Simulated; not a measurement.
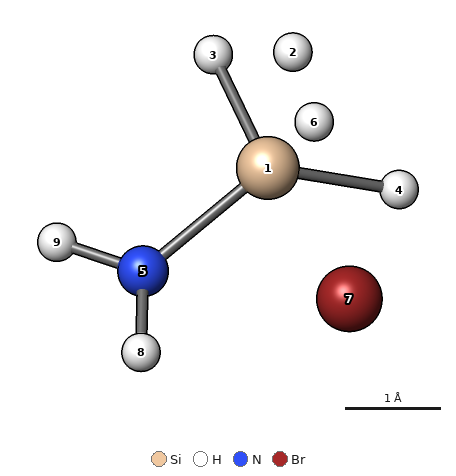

**Figure 1.** The starting structure (ball-and-stick view, seen at a tilt; atoms are numbered from 1 in the order of the input). Bond lengths as drawn: H–N 1.02 Å, H–Si 1.49 to 1.51 Å and N–Si 1.71 Å.

## Run report: SiNH6Br, molecular dynamics (part 1 of 4)

System: SiNH6Br.
Method: RKS PBE-D4/def2-SVP.

It belongs to a series of runs on one base structure; here: dynamics from the highest image of the converged band. Figures and captions count atoms from 1; the log counts them from 0 in places.

### The input
```yaml
crystal:
  periodic: [false, false, false]
  atoms:
    - { symbol: Si, position_ang: [-0.411889, -0.422059, -0.000772] }
    - { symbol: H, position_ang: [1.01844, -1.447744, 0.343518] }
    - { symbol: H, position_ang: [-0.608863, -1.418822, -1.123937] }
    - { symbol: H, position_ang: [-1.339205, -0.791689, 1.104413] }
    - { symbol: "N", position_ang: [-0.383228, 1.044711, -0.871907] }
    - { symbol: H, position_ang: [1.191967, -0.784321, 0.926482] }
    - { symbol: Br, position_ang: [0.989987, 0.857438, 1.954727] }
    - { symbol: H, position_ang: [-0.086317, 1.921407, -0.438452] }
    - { symbol: H, position_ang: [-0.37099, 1.040979, -1.894074] }
basis:
  gaussian: { orbitals: def2-SVP }
hamiltonian:
  xc: pbe
  dispersion: d4
md:
  timestep: 0.5
  n_steps: 200
  ensemble: nve
  temperature: 100.0
  initial_velocities: maxwell_boltzmann
  seed: 8538
```

Run on 2 threads of AMD EPYC (Zen 3), 24 GiB of memory available, shared host.

Launched with:
```bash
dft run input.yaml --threads 2 --pin off --max-ram 3072MiB --backend cpu --events-out ev --progress --plain --runs-dir out
```

### The program's output
```
Engine: dft, x86_64-unknown-linux-gnu
Functional definition: PBE
  parameter kappa = 0.804
  parameter beta = 0.06672455060314922
  exchange = pbe_x(kappa = kappa, mu = beta*pi^2/3)
  correlation = pbe_c(beta = beta)
1061 factors; their error is unknown
mean field evaluation 1: about -79475.1822 eV, gradient 5.9e1 eV
mean field evaluation 2: about -79436.9524 eV, gradient 1.2e2 eV
mean field evaluation 4: about -79482.1722 eV, gradient 5.4e0 eV
mean field evaluation 8: about -79482.2535 eV, gradient 2.0e-1 eV
mean field evaluation 16: about -79482.1566 eV, gradient 1.8e-4 eV
mean field -79482.15658667 eV, -2920.9153796195 hartree, gradient 7.7e-6 eV, S^2 0.000000; 0 other end points of the search recorded, 0 dependent functions left out
the calculation of the forces begins
reference -79482.15662066 eV, -2920.9153808686 hartree; 31, 31 occupied and 63, 63 virtual orbitals, 1061 factors
md step     0: t =     0.00 fs  T =   100.0 K  F+E_penalty+E_count = -79482.33560609 eV  E_kin = 0.090482 eV  conserved = -79482.24512410 eV  (27 SCF iters)
these checks for a lower state are left out or cut short: starts, cluster_reference, orbital_swaps, neighbouring_geometries, increment
1061 factors; their error is unknown
mean field -79482.15493933 eV, -2920.9153190809 hartree, gradient 8.4e-6 eV, S^2 0.000000; 0 other end points of the search recorded, 0 dependent functions left out
the calculation of the forces begins
reference -79482.15497326 eV, -2920.9153203278 hartree; 31, 31 occupied and 63, 63 virtual orbitals, 1061 factors
md step     1: t =     0.50 fs  T =    98.3 K  F+E_penalty+E_count = -79482.33404284 eV  E_kin = 0.088950 eV  conserved = -79482.24509304 eV  (30 SCF iters)
[... from here on the SCF iterations and repeated set-up lines of each step are left out, up to the last step ...]
md step     2: t =     1.00 fs  T =    93.8 K  F+E_penalty+E_count = -79482.32986543 eV  E_kin = 0.084867 eV  conserved = -79482.24499822 eV  (30 SCF iters)
md step     3: t =     1.50 fs  T =    88.1 K  F+E_penalty+E_count = -79482.32456257 eV  E_kin = 0.079686 eV  conserved = -79482.24487706 eV  (30 SCF iters)
md step     4: t =     2.00 fs  T =    83.1 K  F+E_penalty+E_count = -79482.32001532 eV  E_kin = 0.075232 eV  conserved = -79482.24478375 eV  (30 SCF iters)
md step     5: t =     2.50 fs  T =    80.6 K  F+E_penalty+E_count = -79482.31766429 eV  E_kin = 0.072903 eV  conserved = -79482.24476099 eV  (30 SCF iters)
md step     6: t =     3.00 fs  T =    80.7 K  F+E_penalty+E_count = -79482.31786250 eV  E_kin = 0.073048 eV  conserved = -79482.24481418 eV  (30 SCF iters)
md step     7: t =     3.50 fs  T =    82.8 K  F+E_penalty+E_count = -79482.31979037 eV  E_kin = 0.074881 eV  conserved = -79482.24490935 eV  (30 SCF iters)
md step     8: t =     4.00 fs  T =    85.1 K  F+E_penalty+E_count = -79482.32196764 eV  E_kin = 0.076972 eV  conserved = -79482.24499552 eV  (30 SCF iters)
md step     9: t =     4.50 fs  T =    86.2 K  F+E_penalty+E_count = -79482.32303557 eV  E_kin = 0.078003 eV  conserved = -79482.24503295 eV  (30 SCF iters)
md step    10: t =     5.00 fs  T =    85.5 K  F+E_penalty+E_count = -79482.32237633 eV  E_kin = 0.077366 eV  conserved = -79482.24500998 eV  (29 SCF iters)
md step    11: t =     5.50 fs  T =    83.3 K  F+E_penalty+E_count = -79482.32030865 eV  E_kin = 0.075366 eV  conserved = -79482.24494237 eV  (29 SCF iters)
md step    12: t =     6.00 fs  T =    80.7 K  F+E_penalty+E_count = -79482.31786373 eV  E_kin = 0.073004 eV  conserved = -79482.24485975 eV  (29 SCF iters)
md step    13: t =     6.50 fs  T =    79.1 K  F+E_penalty+E_count = -79482.31632548 eV  E_kin = 0.071533 eV  conserved = -79482.24479292 eV  (29 SCF iters)
md step    14: t =     7.00 fs  T =    79.6 K  F+E_penalty+E_count = -79482.31674344 eV  E_kin = 0.071980 eV  conserved = -79482.24476394 eV  (30 SCF iters)
md step    15: t =     7.50 fs  T =    82.7 K  F+E_penalty+E_count = -79482.31957798 eV  E_kin = 0.074797 eV  conserved = -79482.24478122 eV  (29 SCF iters)
md step    16: t =     8.00 fs  T =    88.1 K  F+E_penalty+E_count = -79482.32456334 eV  E_kin = 0.079725 eV  conserved = -79482.24483830 eV  (29 SCF iters)
md step    17: t =     8.50 fs  T =    94.9 K  F+E_penalty+E_count = -79482.33081528 eV  E_kin = 0.085901 eV  conserved = -79482.24491431 eV  (29 SCF iters)
md step    18: t =     9.00 fs  T =   101.9 K  F+E_penalty+E_count = -79482.33716341 eV  E_kin = 0.092185 eV  conserved = -79482.24497848 eV  (27 SCF iters)
md step    19: t =     9.50 fs  T =   107.9 K  F+E_penalty+E_count = -79482.34263132 eV  E_kin = 0.097630 eV  conserved = -79482.24500106 eV  (29 SCF iters)
md step    20: t =    10.00 fs  T =   112.7 K  F+E_penalty+E_count = -79482.34690842 eV  E_kin = 0.101944 eV  conserved = -79482.24496419 eV  (29 SCF iters)
md step    21: t =    10.50 fs  T =   116.9 K  F+E_penalty+E_count = -79482.35061338 eV  E_kin = 0.105737 eV  conserved = -79482.24487599 eV  (29 SCF iters)
md step    22: t =    11.00 fs  T =   122.0 K  F+E_penalty+E_count = -79482.35515438 eV  E_kin = 0.110383 eV  conserved = -79482.24477177 eV  (29 SCF iters)
md step    23: t =    11.50 fs  T =   129.8 K  F+E_penalty+E_count = -79482.36216267 eV  E_kin = 0.117460 eV  conserved = -79482.24470237 eV  (29 SCF iters)
md step    24: t =    12.00 fs  T =   141.5 K  F+E_penalty+E_count = -79482.37271904 eV  E_kin = 0.128014 eV  conserved = -79482.24470485 eV  (29 SCF iters)
md step    25: t =    12.50 fs  T =   157.0 K  F+E_penalty+E_count = -79482.38679282 eV  E_kin = 0.142013 eV  conserved = -79482.24477936 eV  (29 SCF iters)
md step    26: t =    13.00 fs  T =   175.0 K  F+E_penalty+E_count = -79482.40323301 eV  E_kin = 0.158342 eV  conserved = -79482.24489123 eV  (29 SCF iters)
md step    27: t =    13.50 fs  T =   193.8 K  F+E_penalty+E_count = -79482.42030972 eV  E_kin = 0.175321 eV  conserved = -79482.24498894 eV  (29 SCF iters)
md step    28: t =    14.00 fs  T =   211.6 K  F+E_penalty+E_count = -79482.43649496 eV  E_kin = 0.191460 eV  conserved = -79482.24503465 eV  (29 SCF iters)
md step    29: t =    14.50 fs  T =   227.7 K  F+E_penalty+E_count = -79482.45105781 eV  E_kin = 0.206040 eV  conserved = -79482.24501808 eV  (29 SCF iters)
md step    30: t =    15.00 fs  T =   242.4 K  F+E_penalty+E_count = -79482.46423995 eV  E_kin = 0.219285 eV  conserved = -79482.24495503 eV  (29 SCF iters)
md step    31: t =    15.50 fs  T =   256.6 K  F+E_penalty+E_count = -79482.47702217 eV  E_kin = 0.232146 eV  conserved = -79482.24487632 eV  (29 SCF iters)
md step    32: t =    16.00 fs  T =   271.7 K  F+E_penalty+E_count = -79482.49065364 eV  E_kin = 0.245841 eV  conserved = -79482.24481226 eV  (29 SCF iters)
md step    33: t =    16.50 fs  T =   288.9 K  F+E_penalty+E_count = -79482.50615998 eV  E_kin = 0.261374 eV  conserved = -79482.24478602 eV  (29 SCF iters)
md step    34: t =    17.00 fs  T =   308.5 K  F+E_penalty+E_count = -79482.52397935 eV  E_kin = 0.279173 eV  conserved = -79482.24480616 eV  (29 SCF iters)
md step    35: t =    17.50 fs  T =   330.4 K  F+E_penalty+E_count = -79482.54382309 eV  E_kin = 0.298957 eV  conserved = -79482.24486598 eV  (29 SCF iters)
md step    36: t =    18.00 fs  T =   353.5 K  F+E_penalty+E_count = -79482.56478110 eV  E_kin = 0.319836 eV  conserved = -79482.24494487 eV  (29 SCF iters, 3 dispersion substeps)
md step    37: t =    18.50 fs  T =   376.5 K  F+E_penalty+E_count = -79482.58564535 eV  E_kin = 0.340631 eV  conserved = -79482.24501452 eV  (27 SCF iters, 3 dispersion substeps)
md step    38: t =    19.00 fs  T =   398.2 K  F+E_penalty+E_count = -79482.60536398 eV  E_kin = 0.360318 eV  conserved = -79482.24504624 eV  (29 SCF iters, 3 dispersion substeps)
md step    39: t =    19.50 fs  T =   418.3 K  F+E_penalty+E_count = -79482.62348665 eV  E_kin = 0.378463 eV  conserved = -79482.24502338 eV  (29 SCF iters, 3 dispersion substeps)
md step    40: t =    20.00 fs  T =   437.1 K  F+E_penalty+E_count = -79482.64041079 eV  E_kin = 0.395458 eV  conserved = -79482.24495258 eV  (29 SCF iters, 3 dispersion substeps)
md step    41: t =    20.50 fs  T =   455.8 K  F+E_penalty+E_count = -79482.65726313 eV  E_kin = 0.412397 eV  conserved = -79482.24486593 eV  (29 SCF iters, 3 dispersion substeps)
md step    42: t =    21.00 fs  T =   475.9 K  F+E_penalty+E_count = -79482.67539601 eV  E_kin = 0.430588 eV  conserved = -79482.24480805 eV  (29 SCF iters, 3 dispersion substeps)
md step    43: t =    21.50 fs  T =   498.3 K  F+E_penalty+E_count = -79482.69570913 eV  E_kin = 0.450899 eV  conserved = -79482.24481009 eV  (28 SCF iters, 3 dispersion substeps)
md step    44: t =    22.00 fs  T =   523.1 K  F+E_penalty+E_count = -79482.71817473 eV  E_kin = 0.473304 eV  conserved = -79482.24487101 eV  (28 SCF iters, 3 dispersion substeps)
md step    45: t =    22.50 fs  T =   549.2 K  F+E_penalty+E_count = -79482.74185242 eV  E_kin = 0.496894 eV  conserved = -79482.24495841 eV  (28 SCF iters, 3 dispersion substeps)
md step    46: t =    23.00 fs  T =   575.1 K  F+E_penalty+E_count = -79482.76538035 eV  E_kin = 0.520351 eV  conserved = -79482.24502971 eV  (28 SCF iters, 3 dispersion substeps)
md step    47: t =    23.50 fs  T =   599.7 K  F+E_penalty+E_count = -79482.78763624 eV  E_kin = 0.542583 eV  conserved = -79482.24505338 eV  (28 SCF iters, 3 dispersion substeps)
md step    48: t =    24.00 fs  T =   622.4 K  F+E_penalty+E_count = -79482.80822182 eV  E_kin = 0.563198 eV  conserved = -79482.24502334 eV  (29 SCF iters, 3 dispersion substeps)
md step    49: t =    24.50 fs  T =   643.9 K  F+E_penalty+E_count = -79482.82757712 eV  E_kin = 0.582623 eV  conserved = -79482.24495429 eV  (28 SCF iters, 3 dispersion substeps)
md step    50: t =    25.00 fs  T =   665.2 K  F+E_penalty+E_count = -79482.84676431 eV  E_kin = 0.601893 eV  conserved = -79482.24487106 eV  (28 SCF iters, 3 dispersion substeps)
md step    51: t =    25.50 fs  T =   687.7 K  F+E_penalty+E_count = -79482.86707508 eV  E_kin = 0.622274 eV  conserved = -79482.24480085 eV  (28 SCF iters, 3 dispersion substeps)
md step    52: t =    26.00 fs  T =   712.7 K  F+E_penalty+E_count = -79482.88960979 eV  E_kin = 0.644845 eV  conserved = -79482.24476437 eV  (28 SCF iters, 3 dispersion substeps)
md step    53: t =    26.50 fs  T =   740.7 K  F+E_penalty+E_count = -79482.91494192 eV  E_kin = 0.670169 eV  conserved = -79482.24477313 eV  (28 SCF iters, 3 dispersion substeps)
md step    54: t =    27.00 fs  T =   771.5 K  F+E_penalty+E_count = -79482.94292884 eV  E_kin = 0.698102 eV  conserved = -79482.24482726 eV  (28 SCF iters, 3 dispersion substeps)
md step    55: t =    27.50 fs  T =   804.4 K  F+E_penalty+E_count = -79482.97272062 eV  E_kin = 0.727809 eV  conserved = -79482.24491130 eV  (28 SCF iters, 3 dispersion substeps)
md step    56: t =    28.00 fs  T =   837.8 K  F+E_penalty+E_count = -79483.00301260 eV  E_kin = 0.758017 eV  conserved = -79482.24499536 eV  (28 SCF iters, 3 dispersion substeps)
md step    57: t =    28.50 fs  T =   870.3 K  F+E_penalty+E_count = -79483.03251823 eV  E_kin = 0.787474 eV  conserved = -79482.24504402 eV  (28 SCF iters, 3 dispersion substeps)
md step    58: t =    29.00 fs  T =   901.3 K  F+E_penalty+E_count = -79483.06051653 eV  E_kin = 0.815484 eV  conserved = -79482.24503268 eV  (29 SCF iters, 3 dispersion substeps)
md step    59: t =    29.50 fs  T =   930.8 K  F+E_penalty+E_count = -79483.08721544 eV  E_kin = 0.842251 eV  conserved = -79482.24496476 eV  (28 SCF iters, 3 dispersion substeps)
md step    60: t =    30.00 fs  T =   960.2 K  F+E_penalty+E_count = -79483.11368195 eV  E_kin = 0.868807 eV  conserved = -79482.24487496 eV  (28 SCF iters, 3 dispersion substeps)
md step    61: t =    30.50 fs  T =   990.8 K  F+E_penalty+E_count = -79483.14130107 eV  E_kin = 0.896487 eV  conserved = -79482.24481402 eV  (28 SCF iters, 3 dispersion substeps)
md step    62: t =    31.00 fs  T =  1023.6 K  F+E_penalty+E_count = -79483.17101805 eV  E_kin = 0.926202 eV  conserved = -79482.24481648 eV  (28 SCF iters, 3 dispersion substeps)
md step    63: t =    31.50 fs  T =  1058.7 K  F+E_penalty+E_count = -79483.20280782 eV  E_kin = 0.957925 eV  conserved = -79482.24488302 eV  (28 SCF iters, 3 dispersion substeps)
md step    64: t =    32.00 fs  T =  1094.9 K  F+E_penalty+E_count = -79483.23566758 eV  E_kin = 0.990688 eV  conserved = -79482.24497979 eV  (28 SCF iters, 3 dispersion substeps)
md step    65: t =    32.50 fs  T =  1130.7 K  F+E_penalty+E_count = -79483.26811790 eV  E_kin = 1.023055 eV  conserved = -79482.24506246 eV  (28 SCF iters, 3 dispersion substeps)
md step    66: t =    33.00 fs  T =  1164.6 K  F+E_penalty+E_count = -79483.29889350 eV  E_kin = 1.053797 eV  conserved = -79482.24509672 eV  (28 SCF iters, 3 dispersion substeps)
md step    67: t =    33.50 fs  T =  1196.3 K  F+E_penalty+E_count = -79483.32748007 eV  E_kin = 1.082407 eV  conserved = -79482.24507260 eV  (28 SCF iters, 3 dispersion substeps)
md step    68: t =    34.00 fs  T =  1226.0 K  F+E_penalty+E_count = -79483.35428151 eV  E_kin = 1.109277 eV  conserved = -79482.24500414 eV  (28 SCF iters, 3 dispersion substeps)
md step    69: t =    34.50 fs  T =  1254.9 K  F+E_penalty+E_count = -79483.38040197 eV  E_kin = 1.135480 eV  conserved = -79482.24492246 eV  (28 SCF iters, 3 dispersion substeps)
md step    70: t =    35.00 fs  T =  1284.6 K  F+E_penalty+E_count = -79483.40715874 eV  E_kin = 1.162295 eV  conserved = -79482.24486330 eV  (29 SCF iters, 3 dispersion substeps)
md step    71: t =    35.50 fs  T =  1315.9 K  F+E_penalty+E_count = -79483.43552236 eV  E_kin = 1.190669 eV  conserved = -79482.24485313 eV  (29 SCF iters, 3 dispersion substeps)
md step    72: t =    36.00 fs  T =  1349.2 K  F+E_penalty+E_count = -79483.46569692 eV  E_kin = 1.220798 eV  conserved = -79482.24489928 eV  (28 SCF iters, 3 dispersion substeps)
md step    73: t =    36.50 fs  T =  1383.7 K  F+E_penalty+E_count = -79483.49699936 eV  E_kin = 1.252012 eV  conserved = -79482.24498723 eV  (28 SCF iters, 3 dispersion substeps)
md step    74: t =    37.00 fs  T =  1418.0 K  F+E_penalty+E_count = -79483.52808313 eV  E_kin = 1.282997 eV  conserved = -79482.24508612 eV  (28 SCF iters, 3 dispersion substeps)
md step    75: t =    37.50 fs  T =  1450.3 K  F+E_penalty+E_count = -79483.55742320 eV  E_kin = 1.312263 eV  conserved = -79482.24515986 eV  (28 SCF iters, 3 dispersion substeps)
md step    76: t =    38.00 fs  T =  1479.5 K  F+E_penalty+E_count = -79483.58388467 eV  E_kin = 1.338705 eV  conserved = -79482.24518003 eV  (28 SCF iters, 3 dispersion substeps)
md step    77: t =    38.50 fs  T =  1505.3 K  F+E_penalty+E_count = -79483.60715854 eV  E_kin = 1.362018 eV  conserved = -79482.24514008 eV  (27 SCF iters, 3 dispersion substeps)
md step    78: t =    39.00 fs  T =  1528.3 K  F+E_penalty+E_count = -79483.62785916 eV  E_kin = 1.382799 eV  conserved = -79482.24505985 eV  (28 SCF iters, 3 dispersion substeps)
md step    79: t =    39.50 fs  T =  1549.7 K  F+E_penalty+E_count = -79483.64720167 eV  E_kin = 1.402221 eV  conserved = -79482.24498099 eV  (28 SCF iters, 3 dispersion substeps)
md step    80: t =    40.00 fs  T =  1570.9 K  F+E_penalty+E_count = -79483.66636930 eV  E_kin = 1.421425 eV  conserved = -79482.24494434 eV  (28 SCF iters, 3 dispersion substeps)
md step    81: t =    40.50 fs  T =  1592.5 K  F+E_penalty+E_count = -79483.68589637 eV  E_kin = 1.440928 eV  conserved = -79482.24496862 eV  (28 SCF iters, 3 dispersion substeps)
md step    82: t =    41.00 fs  T =  1614.0 K  F+E_penalty+E_count = -79483.70539962 eV  E_kin = 1.460361 eV  conserved = -79482.24503859 eV  (28 SCF iters, 3 dispersion substeps)
md step    83: t =    41.50 fs  T =  1634.2 K  F+E_penalty+E_count = -79483.72379989 eV  E_kin = 1.478680 eV  conserved = -79482.24511949 eV  (28 SCF iters, 3 dispersion substeps)
md step    84: t =    42.00 fs  T =  1651.9 K  F+E_penalty+E_count = -79483.73985832 eV  E_kin = 1.494682 eV  conserved = -79482.24517638 eV  (28 SCF iters, 3 dispersion substeps)
md step    85: t =    42.50 fs  T =  1666.1 K  F+E_penalty+E_count = -79483.75271473 eV  E_kin = 1.507523 eV  conserved = -79482.24519166 eV  (28 SCF iters, 3 dispersion substeps)
md step    86: t =    43.00 fs  T =  1676.6 K  F+E_penalty+E_count = -79483.76216812 eV  E_kin = 1.517000 eV  conserved = -79482.24516858 eV  (29 SCF iters, 3 dispersion substeps)
md step    87: t =    43.50 fs  T =  1683.8 K  F+E_penalty+E_count = -79483.76863512 eV  E_kin = 1.523511 eV  conserved = -79482.24512398 eV  (28 SCF iters, 3 dispersion substeps)
md step    88: t =    44.00 fs  T =  1688.5 K  F+E_penalty+E_count = -79483.77288587 eV  E_kin = 1.527807 eV  conserved = -79482.24507866 eV  (28 SCF iters, 3 dispersion substeps)
md step    89: t =    44.50 fs  T =  1691.7 K  F+E_penalty+E_count = -79483.77571072 eV  E_kin = 1.530661 eV  conserved = -79482.24505005 eV  (27 SCF iters, 3 dispersion substeps)
md step    90: t =    45.00 fs  T =  1693.8 K  F+E_penalty+E_count = -79483.77763664 eV  E_kin = 1.532588 eV  conserved = -79482.24504884 eV  (29 SCF iters, 3 dispersion substeps)
md step    91: t =    45.50 fs  T =  1695.0 K  F+E_penalty+E_count = -79483.77875006 eV  E_kin = 1.533673 eV  conserved = -79482.24507695 eV  (28 SCF iters, 3 dispersion substeps)
md step    92: t =    46.00 fs  T =  1694.8 K  F+E_penalty+E_count = -79483.77865421 eV  E_kin = 1.533525 eV  conserved = -79482.24512964 eV  (29 SCF iters, 3 dispersion substeps)
md step    93: t =    46.50 fs  T =  1692.5 K  F+E_penalty+E_count = -79483.77656686 eV  E_kin = 1.531377 eV  conserved = -79482.24518985 eV  (29 SCF iters, 3 dispersion substeps)
md step    94: t =    47.00 fs  T =  1686.9 K  F+E_penalty+E_count = -79483.77157980 eV  E_kin = 1.526345 eV  conserved = -79482.24523515 eV  (28 SCF iters, 3 dispersion substeps)
md step    95: t =    47.50 fs  T =  1677.4 K  F+E_penalty+E_count = -79483.76301511 eV  E_kin = 1.517771 eV  conserved = -79482.24524395 eV  (29 SCF iters, 3 dispersion substeps)
md step    96: t =    48.00 fs  T =  1663.9 K  F+E_penalty+E_count = -79483.75075735 eV  E_kin = 1.505550 eV  conserved = -79482.24520748 eV  (28 SCF iters, 3 dispersion substeps)
md step    97: t =    48.50 fs  T =  1647.0 K  F+E_penalty+E_count = -79483.73538511 eV  E_kin = 1.490249 eV  conserved = -79482.24513621 eV  (28 SCF iters, 3 dispersion substeps)
md step    98: t =    49.00 fs  T =  1627.9 K  F+E_penalty+E_count = -79483.71799496 eV  E_kin = 1.472935 eV  conserved = -79482.24505988 eV  (27 SCF iters, 3 dispersion substeps)
md step    99: t =    49.50 fs  T =  1607.8 K  F+E_penalty+E_count = -79483.69975622 eV  E_kin = 1.454745 eV  conserved = -79482.24501114 eV  (27 SCF iters, 3 dispersion substeps)
md step   100: t =    50.00 fs  T =  1587.5 K  F+E_penalty+E_count = -79483.68141565 eV  E_kin = 1.436406 eV  conserved = -79482.24500995 eV  (27 SCF iters, 3 dispersion substeps)
md step   101: t =    50.50 fs  T =  1567.1 K  F+E_penalty+E_count = -79483.66299777 eV  E_kin = 1.417944 eV  conserved = -79482.24505393 eV  (27 SCF iters, 3 dispersion substeps)
md step   102: t =    51.00 fs  T =  1545.9 K  F+E_penalty+E_count = -79483.64384126 eV  E_kin = 1.398720 eV  conserved = -79482.24512150 eV  (27 SCF iters, 3 dispersion substeps)
```

The PBE-D4/def2-SVP dynamics run behind this (9 atoms in its input) needed 4.4 min of wall time on 2 threads of AMD EPYC 7B13 (Zen 3). The machine was shared, so the time is rough. The program was a development build.
